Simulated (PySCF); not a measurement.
# NMR shielding calculation of C6H6N2O

System: C6H6N2O, SMILES CCC#Cc1ncon1.
Method: GIAO PBE0/pcSseg-1 NMR shielding, non-relativistic, gas phase (PySCF 2.14.0).

The geometry comes from this level: GFN2-xTB. Figures and captions count atoms from 1; the log counts them from 0 in places.

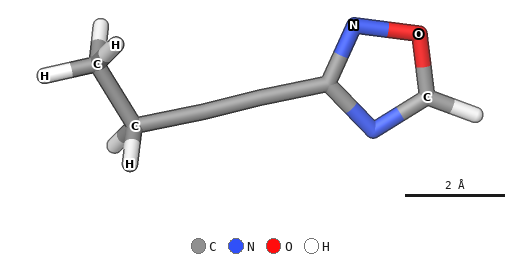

The structure as given in the input (stick view, seen at a tilt). Bond lengths as drawn: C–C 1.20 to 1.53 Å, C–H 1.07 to 1.09 Å, C–N 1.29 to 1.38 Å, C–O 1.33 Å and N–O 1.36 Å.

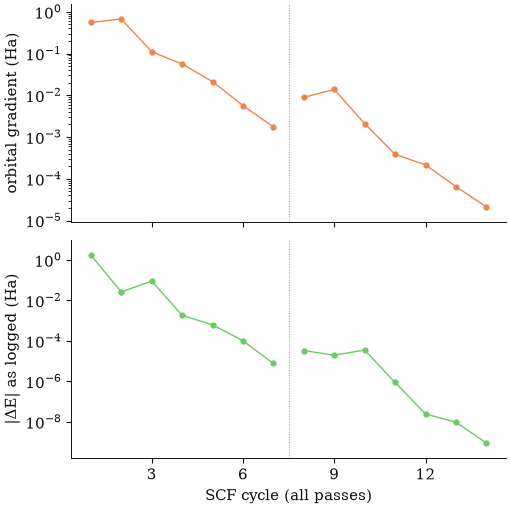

Convergence of the self-consistent field: orbital gradient and size of the energy change against the SCF cycle. The dotted line marks the change from a coarse to the final integration grid. The first 7 cycles use a coarse grid, the final grid takes over at cycle 8, and the field converges after 14 cycles in all.

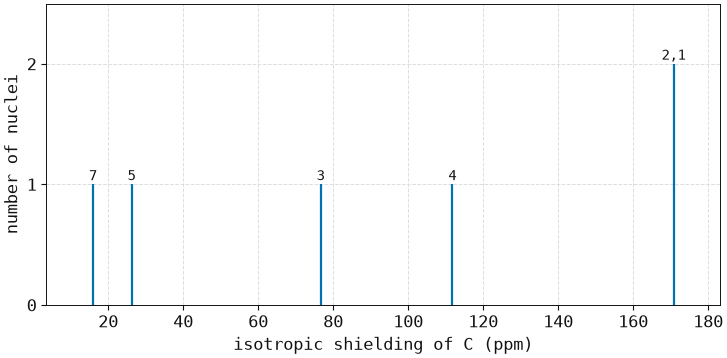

Isotropic shieldings of the carbon nuclei in this fixed geometry, labelled by atom number; shielding grows to the right, so chemical shift grows to the left. The least shielded is C7 (15.9 ppm), the most shielded C1 (170.8 ppm).

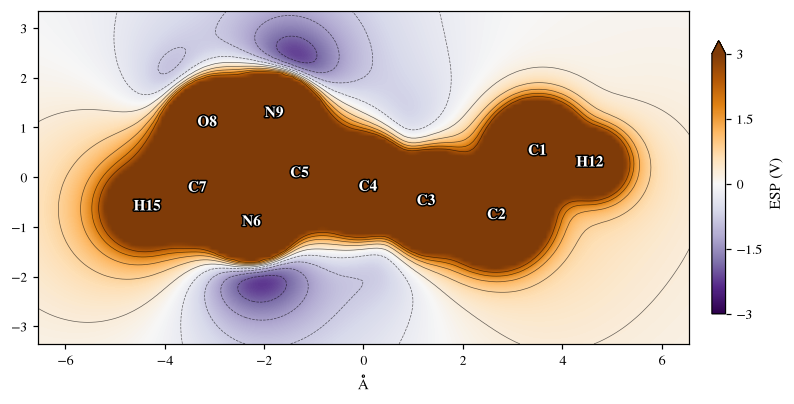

Molecular electrostatic potential on the plane of atoms O8, C7 and H15.

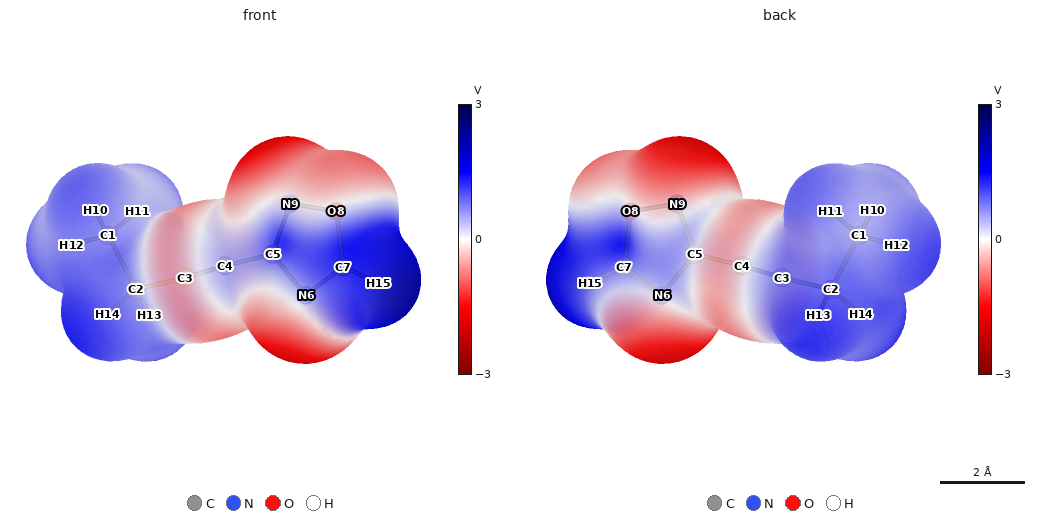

The electrostatic potential painted on the density surface at 0.004 e/bohr³, seen at a tilt and from behind; the colour scale runs from red (negative) to blue (positive). A positive charge is drawn to the negative regions and a negative charge to the positive ones. Its dipole moment is 1.46 D.

The input and output of the run follow.

## The input
```
{"job": {"kind": "nmr", "xc": "PBE0", "basis": "pcSseg-1"}, "charge": 0, "multiplicity": 1}
C     -2.964243     0.277969     0.353623
C     -2.087529    -0.733863    -0.385429
C     -0.686253    -0.418839    -0.241834
C      0.468370    -0.114193    -0.093220
C      1.830519     0.193934     0.046902
N      2.835770    -0.554821    -0.519663
C      3.895687     0.073267    -0.142014
O      3.638804     1.143487     0.607335
N      2.287965     1.215849     0.726868
H     -2.724885     0.283045     1.414196
H     -2.801718     1.278551    -0.039403
H     -4.014293     0.021910     0.233864
H     -2.335118    -0.740775    -1.451093
H     -2.259989    -1.739892     0.008268
H      4.912502    -0.177639    -0.367657
```

The first line tells a small driver script what to run in PySCF; the rest is the geometry in Å.

Launched with:
```bash
OMP_NUM_THREADS=1 python <driver script> task.json out
```

## Output
```
coarse grid: 13448 points
cycle   1  E = -416.2103910195  dE =  1.752e+00  |g| = 5.574e-01  |ddm| = 4.077e+00
cycle   2  E = -416.1842591050  dE =  2.613e-02  |g| = 6.719e-01  |ddm| = 1.136e+00
cycle   3  E = -416.2754675157  dE = -9.121e-02  |g| = 1.103e-01  |ddm| = 5.774e-01
cycle   4  E = -416.2772850255  dE = -1.818e-03  |g| = 5.620e-02  |ddm| = 1.116e-01
cycle   5  E = -416.2779080110  dE = -6.230e-04  |g| = 2.127e-02  |ddm| = 5.026e-02
cycle   6  E = -416.2780089814  dE = -1.010e-04  |g| = 5.675e-03  |ddm| = 2.086e-02
cycle   7  E = -416.2780166242  dE = -7.643e-06  |g| = 1.754e-03  |ddm| = 6.373e-03
final grid: 132672 points
cycle   8  E = -416.3407043484  dE = -3.327e-05  |g| = 8.968e-03  |ddm| = 9.321e-02
cycle   9  E = -416.3406846888  dE =  1.966e-05  |g| = 1.381e-02  |ddm| = 1.507e-02
cycle  10  E = -416.3407199336  dE = -3.524e-05  |g| = 2.094e-03  |ddm| = 9.134e-03
cycle  11  E = -416.3407208115  dE = -8.779e-07  |g| = 3.864e-04  |ddm| = 1.710e-03
cycle  12  E = -416.3407208361  dE = -2.453e-08  |g| = 2.149e-04  |ddm| = 5.322e-04
cycle  13  E = -416.3407208456  dE = -9.523e-09  |g| = 6.531e-05  |ddm| = 2.459e-04
cycle  14  E = -416.3407208465  dE = -8.993e-10  |g| = 2.115e-05  |ddm| = 6.919e-05
converged SCF energy = -416.3407208465

GIAO shielding tensors (ppm)
atom      isotropic    diamagn.    paramagn.     s11        s22        s33       span
  0 C      170.837     246.377     -75.540    158.583    167.033    186.895     28.313
  1 C      170.693     252.023     -81.329    160.909    170.279    180.892     19.983
  2 C       76.639     264.460    -187.821    -10.105      7.753    232.268    242.374
  3 C      111.757     239.732    -127.975     31.300     34.122    269.849    238.550
  4 C       26.214     254.701    -228.486    -69.538     46.715    101.465    171.003
  5 N      -26.145     327.665    -353.811   -197.939    -82.673    202.176    400.114
  6 C       15.904     256.727    -240.823    -65.649     20.269     93.092    158.741
  7 O      -84.045     401.673    -485.719   -229.792   -134.609    112.265    342.057
  8 N     -144.024     327.664    -471.688   -391.153   -121.922     81.002    472.155
  9 H       30.211      29.570       0.641     26.360     28.558     35.715      9.355
 10 H       30.211      29.578       0.633     26.363     28.553     35.717      9.354
 11 H       30.474      26.746       3.728     25.901     27.649     37.873     11.972
 12 H       29.020      29.677      -0.657     23.780     28.032     35.248     11.467
 13 H       29.022      29.660      -0.639     23.783     28.035     35.247     11.464
 14 H       23.116      27.853      -4.736     20.671     23.869     24.808      4.137
```

## Key numbers

| quantity | value |
| --- | --- |
| outcome | converged |
| total energy | −416.340721 hartree |
| HOMO | −7.59 eV |
| LUMO | −1.21 eV |
| dipole moment | 1.46 D |
| isotropic shielding, C | 15.9 to 170.8 ppm |
| isotropic shielding, N | −144.0 to −26.1 ppm |
| isotropic shielding, O | −84.0 ppm |
| isotropic shielding, H | 23.1 to 30.5 ppm |
| hardware | 1 CPU thread, shared host |
| wall time | 32 s |
| peak memory | 0.81 GiB |

Hardware: one thread of Arm Neoverse V1. The machine was shared with other jobs.
